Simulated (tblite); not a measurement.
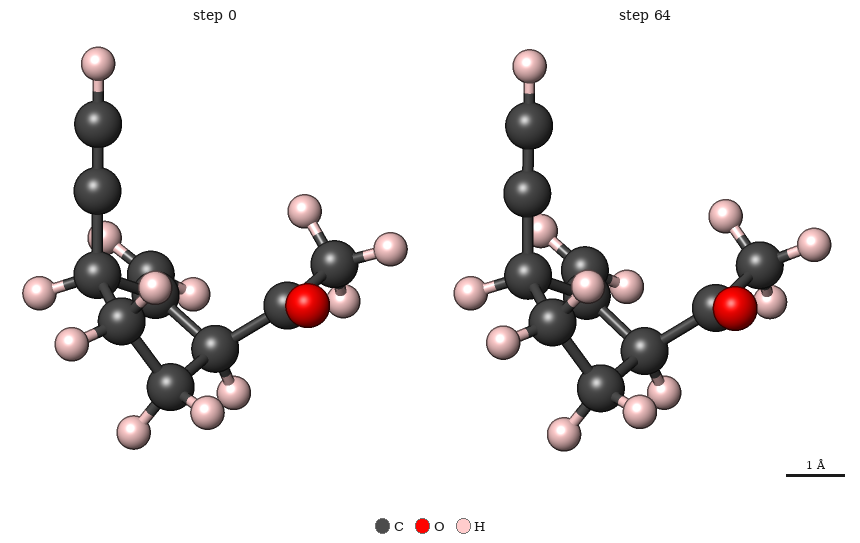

The structure of C10H12O before (left) and after (right) a relaxation, at one scale.

A ball-and-stick model, seen at a tilt.

Method: GFN2-xTB geometry optimisation, gas phase (tblite 0.8.0). 

### Describe what moved and what it gained.

The largest move after the best rigid fit is that of an H atom, 0.18 Å. By element the largest moves are H 0.18 Å, C 0.11 Å, O 0.07 Å. Among the contacts that change: C–C 1.489 → 1.450 Å, C–O 1.231 → 1.203 Å, C–C 1.348 → 1.321 Å, C–H 1.071 → 1.049 Å. Bond angles that change, for instance: C–C–H 109.6° → 113.0°, C–C–H 112.9° → 109.6°, C–C–C 117.3° → 114.8°. After 64 geometry steps the energy has fallen by 17.0 kJ/mol.
